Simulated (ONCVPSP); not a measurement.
## Pseudopotential generation for Tl

Thallium (Tl, Z = 81), core [Xe] 4f14 5d10, reference valence 6s2 (an ion of charge +1), valence charge 3. Level asked for: ONCV potential, PBE, scalar-relativistic, made with ONCVPSP 4.0.1.

**What the run reported**

```tsv
quantity	value
outcome	ended with an error
hardware	1 CPU thread, shared host
```

**Diagnosis**

The generator stopped with the message “ERROR pspot: first pseudo wave function has node, program will stop”. In words: the optimised pseudo-wave of the first projector has a node, so the radial equation cannot be inverted for a potential. It was at work on the s channel when it stopped.

**The input**
```
# ATOM AND REFERENCE CONFIGURATION
# atsym  z   nc   nv     iexc    psfile
  Tl 81.00   13    1        4      upf
#
#   n    l    f
    1    0    2.00
    2    0    2.00
    2    1    6.00
    3    0    2.00
    3    1    6.00
    3    2   10.00
    4    0    2.00
    4    1    6.00
    4    2   10.00
    4    3   14.00
    5    0    2.00
    5    1    6.00
    5    2   10.00
    6    0    2.00
#
# PSEUDOPOTENTIAL AND OPTIMIZATION
# lmax
    1
#
#   l,   rc,      ep,       ncon, nbas, qcut
    0    2.15    0.00    4    7    3.60
    1    2.35    0.34    4    7    3.80
#
# LOCAL POTENTIAL
# lloc, lpopt,  rc(5),   dvloc0
    0    5    2.15    0.00
#
# VANDERBILT-KLEINMAN-BYLANDER PROJECTORs
# l, nproj, debl
    0    0    3.20
    1    2    1.70
#
# MODEL CORE CHARGE
# icmod, fcfact, rcfact
    3    3.25    1.55
#
# LOG DERIVATIVE ANALYSIS
# epsh1, epsh2, depsh
   -2.00    5.00    0.02
#
# OUTPUT GRID
# rlmax, drl
    6.00    0.01
#
# TEST CONFIGURATIONS
# ncnf
    4
# nvcnf
#   n    l    f
    2
    6    0    2.00
    6    1    1.00
#
    1
    6    0    1.00
#
    2
    6    0    2.00
    6    1    0.50
#
    2
    6    0    1.00
    6    1    1.00
#
```

Run as:
```bash
oncvpsp.x < Tl.dat > Tl.out
```

**Output (extracts)**
```
ONCVPSP  (Optimized Norm-Conservinng Vanderbilt PSeudopotential)
scalar-relativistic version 4.0.1

#   n    l    f        energy (Ha)
    1    0    2.00    -3.1474353E+03
    2    0    2.00    -5.6060589E+02
    2    1    6.00    -4.8210537E+02
    3    0    2.00    -1.3401580E+02
    3    1    6.00    -1.1142784E+02
    3    2   10.00    -8.8055901E+01
    4    0    2.00    -3.0119687E+01
    4    1    6.00    -2.2717470E+01
    4    2   10.00    -1.4049271E+01
    4    3   14.00    -4.4577822E+00
    5    0    2.00    -5.0817511E+00
    5    1    6.00    -3.0644896E+00
    5    2   10.00    -8.3623368E-01
    6    0    2.00    -5.9935124E-01

Reference configufation results
  iterations    22
  all-electron total energy (Ha)   -2.02457555D+04

Begin loop to  construct optimized pseudo wave functions
and semi-local pseudopoentials for all angular momenta

Calculating optimized projector #   1

 for l=   0

    Fraction of norm inside rc  0.431101
    Optimizing pswf for qcut=   3.61 a_B^-1,  ecut=   6.50 Ha
    Residual kinetic energy error=  5.20D-04 Ha
 ERROR pspot:  first pseudo wave function has node,          program will stop
 ERROR pspot: try changing psp parameters for this l
```

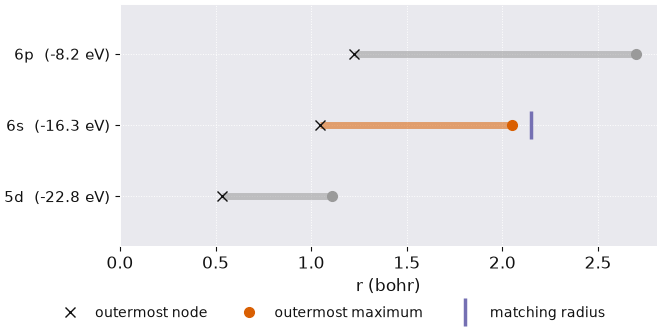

Outer shells of the all-electron reference atom: each bar runs from the outermost node (or the nucleus) to the outermost maximum of u(r); the tick is the radius chosen for the pseudo-wave. Shells without a tick have no pseudo-wave of their own. Levels, nodes and maxima are from ld1.x, scalar-relativistic.

- Radii against the shells: 6s: 2.15 bohr, outside the maximum.

The ONCVPSP run behind this lasted 0.36 s of wall time on one thread (processor not recorded).
